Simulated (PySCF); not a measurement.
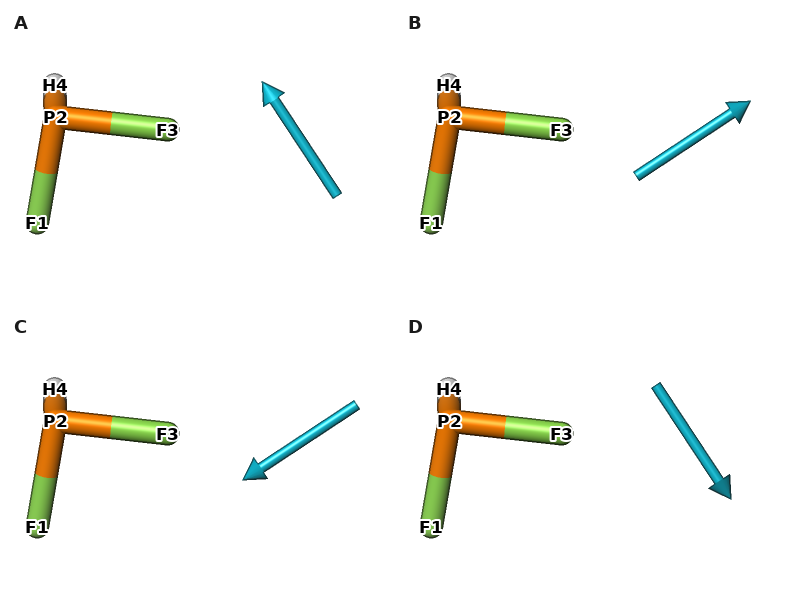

The same molecule four times, each with an arrow. Geometry: a frame of a GFN2-xTB molecular-dynamics simulation, not a minimum. Method: PBE0/def2-SVPD, gas phase (PySCF 2.14.0).

> Which arrow points along the dipole moment, from the negative to the positive end?

A. The dipole moment is 1.67 D; it points from the side of F1, F3 to the side of H4 (the outermost atoms at the two ends).

Cost: the TDDFT PBE0/def2-SVPD run behind this (4 atoms in its input) took 1.8 s of wall time on one thread of Arm Neoverse V1, with a peak memory of 0.33 GiB. The host was shared with other jobs.
